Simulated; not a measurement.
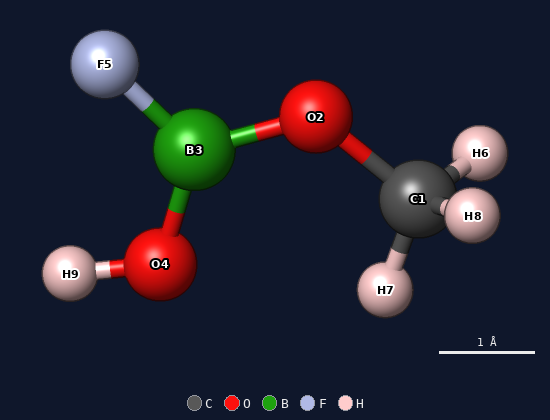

Figure 1. The structure as given in the input (ball-and-stick view, seen at a tilt; atoms are numbered from 1 in the order of the input).

CH₄BFO₂ (charge +1): single-point calculation

- system: CH₄BFO₂, charge +1, multiplicity 2
- method: RPA (PBE)/def2-SVP, UKS

The geometry is that of the parent species in another charge or spin state. The geometry comes from this level: PBE0-D4/def2-TZVP.

Input file:
```yaml
crystal:
  periodic: [false, false, false]
  atoms:
    - {symbol: C, position_ang: [-0.649300, 0.491300, -1.085900]}
    - {symbol: O, position_ang: [-0.487000, 0.689600, 0.304600]}
    - {symbol: B, position_ang: [0.320400, -0.085100, 1.049500]}
    - {symbol: O, position_ang: [1.040400, -1.114300, 0.524700]}
    - {symbol: F, position_ang: [0.401500, 0.187700, 2.355300]}
    - {symbol: H, position_ang: [-1.701500, 0.285200, -1.291400]}
    - {symbol: H, position_ang: [-0.040700, -0.337700, -1.451200]}
    - {symbol: H, position_ang: [-0.363100, 1.407000, -1.606600]}
    - {symbol: H, position_ang: [1.567700, -1.570100, 1.184000]}
basis:
  gaussian:
    orbitals: def2-SVP
accuracy: high
total_charge: 1
correlation:
  method: rpa
  frozen_orbitals: {B: 1, C: 1, F: 1, H: 0, O: 1}
magnetization:
  spin_polarized: true
  initial_magnetization: 1
hamiltonian:
  xc: {name: PBE}
```

Hardware: 1 thread of Arm Neoverse V1, 24 GiB of memory available, shared host.

Launch command:
```bash
dft run run.yaml --threads 1 --pin off --max-ram 3480MiB --events-out events.jsonl --progress --plain --runs-dir runs
```

The program's output:
```
Functional definition: PBE
  name "PBE"
  parameter kappa = 0.804
  parameter beta = 0.06672455060314922
  exchange = pbe_x(kappa = kappa, mu = beta*pi^2/3)
  correlation = pbe_c(beta = beta)
2108 factors; integrals over basis functions are off by at most 7.3e-9 eV
mean field evaluation 1: about -8552.3117 eV, gradient 6.4e1 eV
mean field evaluation 2: about -8552.3051 eV, gradient 6.4e1 eV
mean field evaluation 4: about -8562.2706 eV, gradient 3.3e1 eV
mean field evaluation 8: about -8566.9671 eV, gradient 1.6e0 eV
mean field evaluation 16: about -8566.9757 eV, gradient 1.1e-2 eV
mean field evaluation 32: about -8562.3442 eV, gradient 2.7e1 eV
mean field evaluation 64: about -8566.6083 eV, gradient 3.5e0 eV
mean field evaluation 96: about -8546.0690 eV, gradient 1.8e1 eV
mean field -8566.97569313 eV, -314.8305498179 hartree, gradient 3.3e-8 eV, S^2 0.753426; 9 other end points of the search recorded, 0 dependent functions left out
5 core orbitals not correlated: weight in the atoms' cores, before any rotation towards them, 1.000 or more for the frozen orbitals, at most 0.000 for the correlated occupied ones
reference -8530.94003533 eV, -313.5062638196 hartree; 15, 14 occupied and 70, 71 virtual orbitals, 2108 factors
Total energy: -8563.48316323 eV, -314.7022017112 hartree
```

Summary:

- outcome: converged
- total energy: −314.702202 hartree
- SCF energy: −314.830550 hartree
- correlation energy: −1.195938 hartree
- basis functions: 90
- ⟨S²⟩: 0.753
- SCF solution under orbital rotations: stable
- wall time: 29 s
- peak memory: 0.45 GiB
